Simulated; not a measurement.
# Where the states of glassy 77ZrO₂-23SiO₂ (mol %) lie

Glassy 77ZrO₂-23SiO₂ (mol %). The cell has 90 atoms. It was melted and quenched with a classical force field, then relaxed with the functional used here. A PBE calculation by the program (a plane-wave cutoff of 420 eV and the Γ point alone). The curves show what each element contributes.

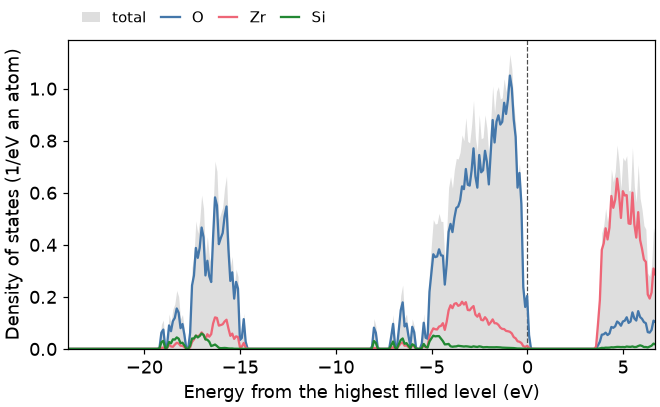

The gap between the highest filled and the lowest empty level is 3.7 eV. Only the Γ point was run; other k-points may narrow this a little. The uppermost 1.5 eV of filled states are almost all O p. In the first eV above the gap, Zr d has the largest share (about 85 %). PBE as a rule gives too small a gap. Another cell of the same composition would give somewhat different levels, above all at the edges of the gap, where single levels can stand apart from the rest.

Cost of the run (SCF and DOS, PBE, Zr23Si7O60, 90 atoms, k-mesh 1×1×1, cutoff 420 eV): 50 s of wall time on 4 threads of Arm Neoverse V1, shared host.
